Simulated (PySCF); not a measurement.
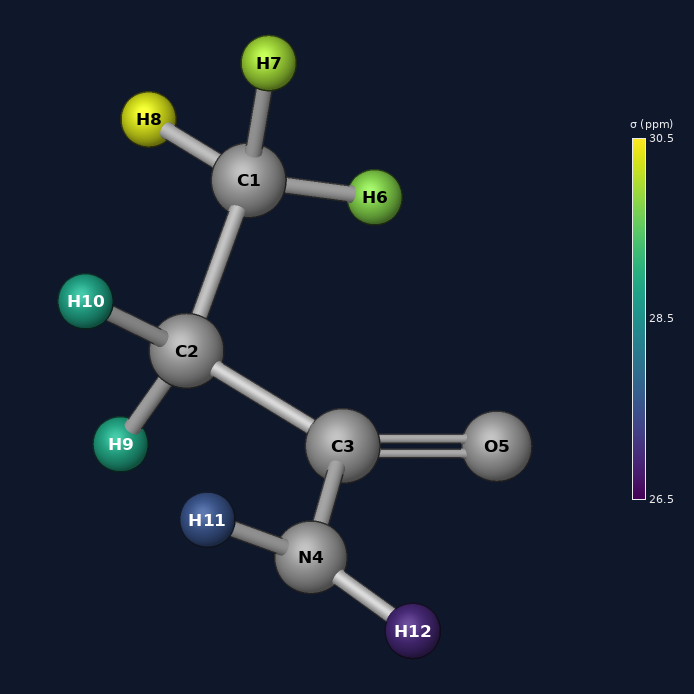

Atoms are coloured by their isotropic NMR shieldings (H only, the others grey). Geometry: a frame of a GFN2-xTB molecular-dynamics simulation, not a minimum. Level of theory: GIAO PBE0/pcSseg-1 NMR shielding, non-relativistic, gas phase (PySCF 2.14.0).

Q: Which H atom is the most shielded (lowest chemical shift)?

A: H8 (30.25 ppm).

Q: Which H atom is the least shielded (highest chemical shift)?

A: H12 (26.96 ppm).

Q: How wide is the range of H shifts?

A: 3.29 ppm.

List the isotropic NMR shieldings of the H atoms.

```tsv
atom	σ (ppm)
H6	29.75
H7	29.95
H8	30.25
H9	28.88
H10	28.83
H11	27.54
H12	26.96
```

The PBE0/pcSseg-1 NMR shielding run behind this (12 atoms in its input) took 24 s of wall time on one thread (processor not recorded).
